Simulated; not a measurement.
**Geometry relaxation, with input and output: Zr (part 1 of 2)**

System: Zr (P6₃/mmc, 2 atoms in the cell).
Method: DFT, PBE, PAW with the program's default frozen-core files, scalar-relativistic, no spin polarisation.

The structure was built on a prototype by a generator; it need not be a known phase. It belongs to a series of runs on one base structure; here: bulk cell relaxed. Figures and captions count atoms from 1; the log counts them from 0 in places.

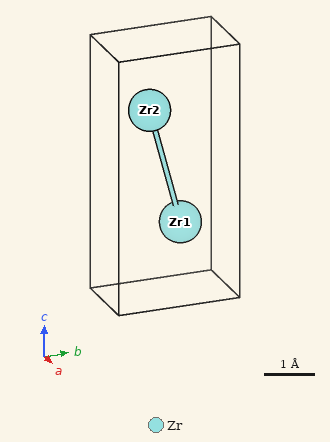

Fig. 1: The starting structure (ball-and-stick view of the cell of the calculation, seen slightly off an axis; atoms are numbered from 1 in the order of the input). Near neighbours in the crystal (not all of them lie inside the picture): Zr has 12 Zr at 3.20 to 3.22 Å.

**Input**
```yaml
crystal:
  lattice:
    - [3.2191838095, 0.0, 0.0]
    - [-1.6095919048, 2.7878949585, 0.0]
    - [0.0, 0.0, 5.2150777714]
  atoms:
    - { symbol: Zr, position: [0.3333333333, 0.6666666667, 0.25] }
    - { symbol: Zr, position: [0.6666666667, 0.3333333333, 0.75] }
kpoints:
  mp_grid: { grid: [16, 16, 9] }
scf:
  occupations: { method: fermi_dirac, width: 0.08 }
hamiltonian:
  xc: pbe
  pseudopotentials: { kind: paw }
output:
  forces: true
  stress: true
  write_density: true
  write_potential: true
  elf: true
  volumetric_format: npy
relax:
  f_tol: 0.005
  max_steps: 40
  cell: {}
```

Run on 1 thread of Intel Xeon @ 2.90GHz (Ice Lake), 64 GiB of memory available, shared host.

Command:
```bash
dft run input.yaml --threads 1 --pin off --max-ram 3584MiB --backend cpu --events-out ev --progress --plain --runs-dir out
```

**Log**
```
Engine: dft, x86_64-unknown-linux-gnu
Pseudopotentials: kind: paw
Pseudopotential: Zr, paw, valence charge 12, recommended cutoff 420 eV (normal), Zr.paw
Functional definition: PBE
  parameter kappa = 0.804
  parameter beta = 0.06672455060314922
  exchange = pbe_x(kappa = kappa, mu = beta*pi^2/3)
  correlation = pbe_c(beta = beta)
Crystal: 2 atoms, lattice volume = 46.804 Å³
Basis set: ecut = 420 eV, 941 PW (Γ), exchange–correlation on 48×48×72 points (8 copies of the dense FFT grid, shifted against one another)
Bands: 16, of which v1, the nominal top of the filled ones, is band 12 counted from 1 (11 counted from 0)
Symmetry: 24 space group operations
Space group: P63/mmc (ITA 194), of the structure as read, at distance tolerance 3.6e-5 Å
k-points: 150 of 2304
Non-local potential: Zr, projectors of the file, l = 0: 3, l = 1: 2, l = 2: 2, l = 3: 2
PAW form: soft (Blöchl's): semilocal exchange-correlation on the pseudo side does not see the compensation charge
PAW one-centre angular grid: Zr, 590 points (default); XC on 64 Gauss nodes
Initial density: superposition of atomic densities (neutral atoms: chi_scale 0, normalization atom), corrected by the library's trained network
Initial wavefunctions: pseudopotential atomic-orbital guess
Functional: x = pbe(κ = 0.804, μ = 0.2195149727645171), c = pbe(β = 0.06672455060314922)
SCF iter   1: F=—  HF=-8367.692629 eV  |F-HF|=—  |Δ(HF+E_count)|=         —  Δρ=2.83e-3  dr2=1.46e-3  ethr=1.77e-3  ⟨swp⟩=4.8  Hψ=10181  notcnv=0
preconditioner: auto → Kerker (q_TF=auto, 2.441 Å⁻¹)  [metal: Δε(μ)=0.023 eV  Ē_g=3.128 eV  σ=0.080 eV  W_gap=0.07  n_scr=10 (ndim 8)  ℏωp=15.4 eV  f_vac=0.000  D(μ)=2.03/eV (n_scr^D=22)]
SCF iter   2: F=—  HF=-8367.691758 eV  |F-HF|=—  |Δ(HF+E_count)|=   8.72e-4  Δρ=1.71e-3  dr2=5.97e-4  ethr=6.06e-6  ⟨swp⟩=2.8  Hψ=5302  notcnv=0
SCF iter   3: F=—  HF=-8367.692076 eV  |F-HF|=—  |Δ(HF+E_count)|=   3.18e-4  Δρ=2.98e-4  dr2=2.76e-5  ethr=2.49e-6  ⟨swp⟩=3.0  Hψ=4313  notcnv=0
SCF iter   4: F=—  HF=-8367.692073 eV  |F-HF|=—  |Δ(HF+E_count)|=   3.34e-6  Δρ=1.11e-4  dr2=4.56e-6  ethr=1.15e-7  ⟨swp⟩=2.6  Hψ=3998  notcnv=0
iter 5 did not close the SCF: its close was put off for the readings that it lacked (scf_convergence_deferred on its scf_iter line)
SCF iter   5: F=-8367.692072 eV  HF=-8367.692072 eV  |F-HF|=4.22e-9  |Δ(HF+E_count)|=   5.48e-7  Δρ=1.46e-5  dr2=6.85e-8  ethr=1.90e-8  ⟨swp⟩=2.9  Hψ=4358  notcnv=0
SCF iter   6: F=-8367.692072 eV  HF=-8367.692072 eV  |F-HF|=1.33e-9  |Δ(HF+E_count)|=   8.19e-9  Δρ=3.26e-6  dr2=3.55e-9  ethr=2.86e-10  ⟨swp⟩=4.9  Hψ=13290  notcnv=0
SCF 1 converged in 6 iterations: F = -8367.692072 eV  dr2 = 3.55e-9
  greatest PAW one-centre occupation: 0.996 electrons in one spin orbital (limit 2), on the Zr atom at site 1 (counted from 0), in its partial waves of l = 0
relax step   1: F+E_penalty+E_count = -8367.69207207 eV  Δ(F+E_penalty+E_count) = +0.000e0 eV  max|allowed force component| = 1.850e-17 eV/Å  Δτ_max = 0.0000 Å  P = -0.081 GPa  Ω = 46.804 Å³  (6 SCF iters, dr2 threshold 1.00e-7 eV, accepted)
Crystal: 2 atoms, lattice volume = 46.718 Å³
Initial density: handed on by an earlier stage of this run
Initial wavefunctions: those handed on with the density
iter 1 solved again at ethr=1.93e-7 eV; its pass at ethr=3.10e-3 eV (dr2=4.63e-5 eV) is discarded
SCF iter   1: F=—  HF=-8367.693216 eV  |F-HF|=—  |Δ(HF+E_count)|=         —  Δρ=4.51e-4  dr2=6.87e-5  ethr=1.93e-7  ⟨swp⟩=2.8  Hψ=17114  notcnv=0
preconditioner: auto → Kerker (q_TF=auto, 2.442 Å⁻¹)  [metal: Δε(μ)=0.015 eV  Ē_g=3.135 eV  σ=0.080 eV  W_gap=0.05  n_scr=10 (ndim 8)  ℏωp=15.4 eV  f_vac=0.000  D(μ)=1.99/eV (n_scr^D=22)]
SCF iter   2: F=—  HF=-8367.693207 eV  |F-HF|=—  |Δ(HF+E_count)|=   9.58e-6  Δρ=2.70e-4  dr2=2.76e-5  ethr=1.93e-7  ⟨swp⟩=1.0  Hψ=2400  notcnv=0
SCF iter   3: F=—  HF=-8367.693201 eV  |F-HF|=—  |Δ(HF+E_count)|=   5.73e-6  Δρ=2.85e-5  dr2=2.02e-7  ethr=1.15e-7  ⟨swp⟩=2.0  Hψ=2845  notcnv=0
SCF iter   4: F=-8367.693201 eV  HF=-8367.693201 eV  |F-HF|=2.29e-9  |Δ(HF+E_count)|=   2.60e-8  Δρ=3.95e-6  dr2=3.63e-9  ethr=8.33e-10  ⟨swp⟩=7.0  Hψ=13706  notcnv=0
SCF 2 converged in 4 iterations: F = -8367.693201 eV  dr2 = 3.63e-9
relax step   2: F+E_penalty+E_count = -8367.69320104 eV  Δ(F+E_penalty+E_count) = -1.129e-3 eV  max|allowed force component| = 6.476e-17 eV/Å  Δτ_max = 0.0000 Å  P = +0.143 GPa  Ω = 46.718 Å³  energy of the carried Pulay correction = +1.195e-5 eV  (4 SCF iters, dr2 threshold 2.00e-7 eV, accepted)
Crystal: 2 atoms, lattice volume = 46.850 Å³
iter 1 solved again at ethr=2.57e-9 eV; its pass at ethr=3.10e-3 eV (dr2=6.17e-7 eV) is discarded
SCF iter   1: F=—  HF=-8367.693197 eV  |F-HF|=—  |Δ(HF+E_count)|=         —  Δρ=5.15e-5  dr2=6.39e-7  ethr=2.57e-9  ⟨swp⟩=3.2  Hψ=16545  notcnv=0
preconditioner: auto → Kerker (q_TF=auto, 2.440 Å⁻¹)  [metal: Δε(μ)=0.007 eV  Ē_g=3.127 eV  σ=0.080 eV  W_gap=0.02  n_scr=10 (ndim 8)  ℏωp=15.3 eV  f_vac=0.000  D(μ)=1.99/eV (n_scr^D=22)]
SCF iter   2: F=—  HF=-8367.693195 eV  |F-HF|=—  |Δ(HF+E_count)|=   1.67e-6  Δρ=2.83e-5  dr2=1.98e-7  ethr=2.57e-9  ⟨swp⟩=2.0  Hψ=3124  notcnv=0
SCF iter   3: F=-8367.693195 eV  HF=-8367.693195 eV  |F-HF|=4.07e-10  |Δ(HF+E_count)|=   6.04e-8  Δρ=3.76e-6  dr2=5.51e-9  ethr=2.23e-10  ⟨swp⟩=5.1  Hψ=14850  notcnv=0
SCF 3 converged in 3 iterations: F = -8367.693195 eV  dr2 = 5.51e-9
relax step   3: F+E_penalty+E_count = -8367.69319528 eV  Δ(F+E_penalty+E_count) = +5.760e-6 eV  max|allowed force component| = 1.850e-17 eV/Å  Δτ_max = 0.0000 Å  P = -0.118 GPa  Ω = 46.850 Å³  energy of the carried Pulay correction = -2.680e-6 eV  (3 SCF iters, dr2 threshold 5.35e-8 eV, accepted)
Crystal: 2 atoms, lattice volume = 46.790 Å³
iter 1 solved again at ethr=5.55e-10 eV; its pass at ethr=3.10e-3 eV (dr2=1.33e-7 eV) is discarded
SCF iter   1: F=—  HF=-8367.693227 eV  |F-HF|=—  |Δ(HF+E_count)|=         —  Δρ=2.56e-5  dr2=1.48e-7  ethr=5.55e-10  ⟨swp⟩=4.0  Hψ=17453  notcnv=0
preconditioner: auto → Kerker (q_TF=auto, 2.441 Å⁻¹)  [metal: Δε(μ)=0.011 eV  Ē_g=3.131 eV  σ=0.080 eV  W_gap=0.04  n_scr=10 (ndim 8)  ℏωp=15.4 eV  f_vac=0.000  D(μ)=1.99/eV (n_scr^D=22)]
SCF iter   2: F=—  HF=-8367.693225 eV  |F-HF|=—  |Δ(HF+E_count)|=   1.80e-6  Δρ=1.37e-5  dr2=4.30e-8  ethr=5.55e-10  ⟨swp⟩=2.0  Hψ=4143  notcnv=0
SCF iter   3: F=-8367.693225 eV  HF=-8367.693225 eV  |F-HF|=1.91e-10  |Δ(HF+E_count)|=   9.39e-9  Δρ=1.62e-6  dr2=1.01e-9  ethr=1.70e-10  ⟨swp⟩=6.9  Hψ=12894  notcnv=0
SCF 4 converged in 3 iterations: F = -8367.693225 eV  dr2 = 1.01e-9
relax step   4: F+E_penalty+E_count = -8367.69322528 eV  Δ(F+E_penalty+E_count) = -2.999e-5 eV  max|allowed force component| = 5.782e-17 eV/Å  Δτ_max = 0.0000 Å  P = -0.000 GPa  Ω = 46.790 Å³  energy of the carried Pulay correction = +3.947e-6 eV  (3 SCF iters, dr2 threshold 4.08e-8 eV, accepted)
Initial wavefunctions: pseudopotential atomic-orbital guess (no wavefunctions were taken with the density)
iter 1 solved again at ethr=6.42e-8 eV; its pass at ethr=3.10e-3 eV (dr2=1.54e-5 eV) is discarded
SCF iter   1: F=—  HF=-8367.693226 eV  |F-HF|=—  |Δ(HF+E_count)|=         —  Δρ=1.26e-5  dr2=6.81e-9  ethr=6.42e-8  ⟨swp⟩=3.6  Hψ=17983  notcnv=0
preconditioner: auto → Kerker (q_TF=auto, 2.441 Å⁻¹)  [metal: Δε(μ)=0.012 eV  Ē_g=3.131 eV  σ=0.080 eV  W_gap=0.04  n_scr=10 (ndim 8)  ℏωp=15.4 eV  f_vac=0.000  D(μ)=1.99/eV (n_scr^D=22)]
SCF iter   2: F=—  HF=-8367.693224 eV  |F-HF|=—  |Δ(HF+E_count)|=   1.89e-6  Δρ=6.47e-6  dr2=1.86e-9  ethr=2.84e-11  ⟨swp⟩=2.4  Hψ=4234  notcnv=0
SCF iter   3: F=—  HF=-8367.693224 eV  |F-HF|=—  |Δ(HF+E_count)|=   2.19e-8  Δρ=3.59e-7  dr2=2.74e-11  ethr=7.76e-12  ⟨swp⟩=2.3  Hψ=3989  notcnv=0
SCF iter   4: F=-8367.693224 eV  HF=-8367.693224 eV  |F-HF|=1.82e-12  |Δ(HF+E_count)|=  9.09e-12  Δρ=7.24e-8  dr2=1.83e-12  ethr=1.00e-12  ⟨swp⟩=5.0  Hψ=9741  notcnv=0
SCF 5 converged in 4 iterations: F = -8367.693224 eV  dr2 = 1.83e-12
relax step   5: F+E_penalty+E_count = -8367.69322364 eV  Δ(F+E_penalty+E_count) = +1.638e-6 eV  max|allowed force component| = 5.435e-17 eV/Å  Δτ_max = 0.0000 Å  P = -0.000 GPa  Ω = 46.790 Å³  stress off target by 1.42e-3 GPa  SCF on the basis re-selected at this cell (its energy is not comparable with the rows above)  (4 SCF iters)
```

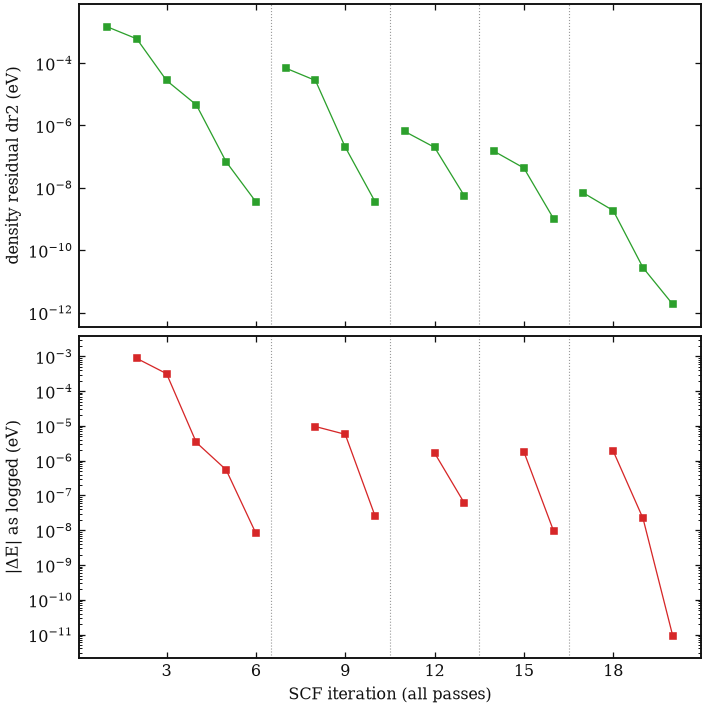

Fig. 2: Convergence of the self-consistent field: density residual dr2 and size of the energy change against the SCF iteration. The dotted lines part the SCF passes of the relaxation: geometry steps, rejected trials and re-solves on a re-selected basis. The 5 passes take 3 to 6 iterations each, 20 in all.

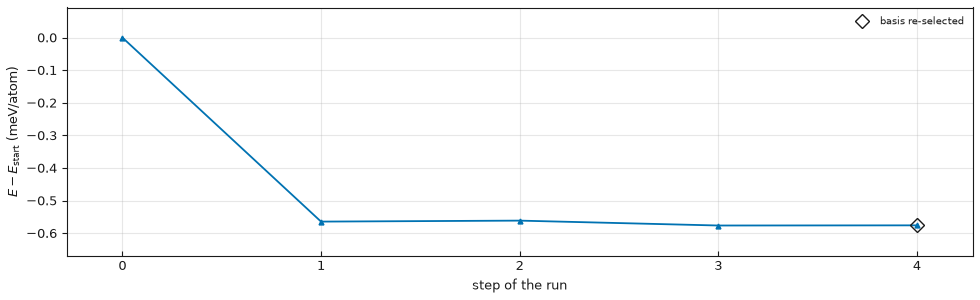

Fig. 3: Progress of the relaxation, step by step (the first geometry is step 0 here and step 1 in the log).

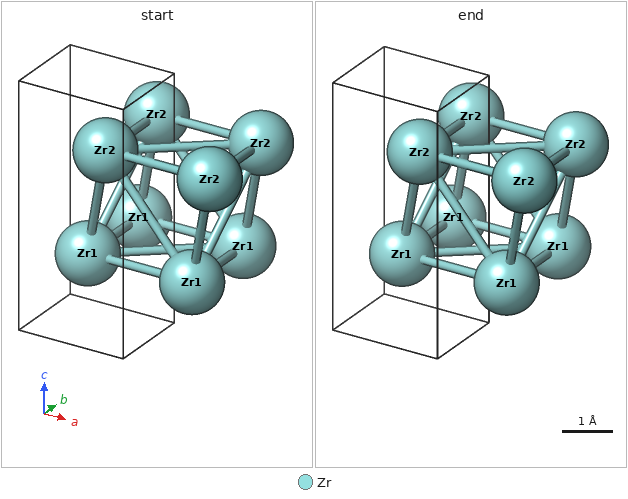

Fig. 4: Before (left) and after (right) the relaxation, at one scale (ball-and-stick view of the cell of the calculation, repeated 2 × 2 × 1, seen slightly off an axis). No atom moves by more than 0.005 Å relative to the cell. The drawn cell changes at constant volume: a = b 3.219 → 3.231 Å (+0.4 %), c 5.215 → 5.175 Å (−0.8 %). Among the contacts that change: Zr1–Zr2 3.202 → 3.190 Å, Zr1–Zr1 3.219 → 3.231 Å. The space group stays P6_3/mmc (No. 194). Over 3 geometry steps the energy falls by 0.6 meV per atom. All forces vanish by symmetry, so only the cell relaxes. The pressure goes from −0.08 to 0.00 GPa. A last SCF at the same geometry on a re-selected plane-wave basis shifts the energy by +0.0 meV per atom. (Atoms are counted from 1 in the order of the input.)

```
basis re-selected at this cell: Δ(F+E_penalty+E_count) = +1.638e-6 eV, ΔP = +0.000 GPa vs the last step (what re-selecting the basis moved, of the pressure what is left beyond the Pulay correction that the steps carried, after the strain that the cell walked since its last selection, with what the two solves' SCF thresholds leave and, on support functions, any second-order correction that the steps lacked; it is no measure of the basis error at this ecutwfc). This SCF's stress stands 1.42e-3 GPa from its target on what of the cell is left free (relax.cell.stress_tol is 5.00e-2 GPa) and its largest allowed force component is 5.44e-17 eV/Å (relax.f_tol is 5.00e-3 eV/Å): within both
SCF converged after 4 iterations
Free energy (F): -8367.693224 eV
Harris-Foulkes:  -8367.693224 eV  (|F-HF|=1.82e-12)
Internal energy: -8367.649647 eV  (E = F + TS)
E sigma→0 (E₀):  -8367.671435 eV
Entropy (-TS):   -0.043576 eV (-21.788 meV/atom)
Fermi energy:    13.909467 eV
```

The run behind this (2 atoms in its input) took 20 s of wall time on one thread of Intel Xeon Platinum 8375C (Ice Lake). The machine was shared, and the program was a development build.
